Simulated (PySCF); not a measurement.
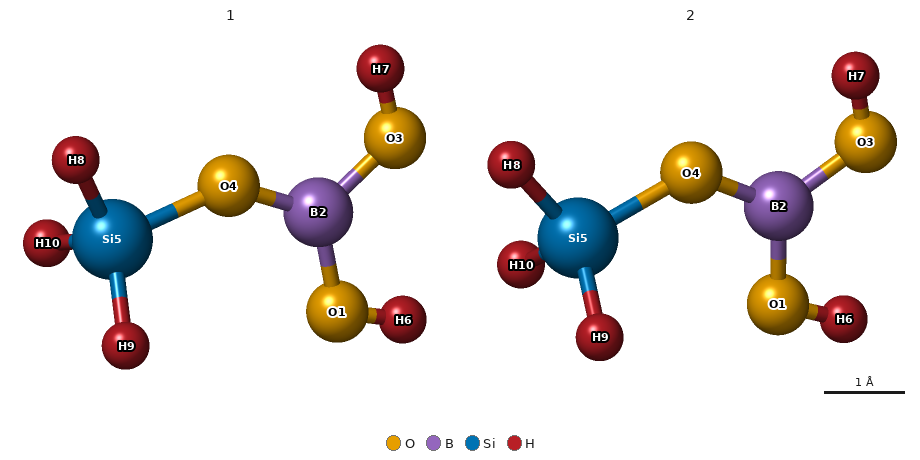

Two geometries of BSiH₅O₃, drawn at one scale. One is the start of a relaxation, the other its converged end. The picture is a ball-and-stick view, seen at a tilt.

The calculation used PBE0-D3(BJ)/def2-SVP geometry optimisation, gas phase (PySCF 2.14.0, density-fitted response routines). 

Which one is relaxed?

Answer. Structure 2 is the relaxed one. The start comes from GFN2-xTB. Its atoms were then displaced at random by about 0.01 Å. The largest move after the best rigid fit is that of H8, 0.35 Å. Largest moves by element: H 0.35 Å, O 0.27 Å, B 0.08 Å, Si 0.07 Å. Near-neighbour distances that change, for instance: Si5–H10 1.443 → 1.491 Å, O1–H6 0.918 → 0.962 Å, B2–O4 1.327 → 1.366 Å, O4–Si5 1.655 → 1.674 Å. Among the angles between lasting bonds that change: B2–O4–Si5 139.2° → 129.0°, O4–Si5–H8 99.0° → 106.3°, B2–O3–H7 116.7° → 111.2°. After 12 geometry steps the energy has fallen by 5.44 kcal/mol. The run took 45 s on 1 thread of Arm Neoverse V1 (shared host).
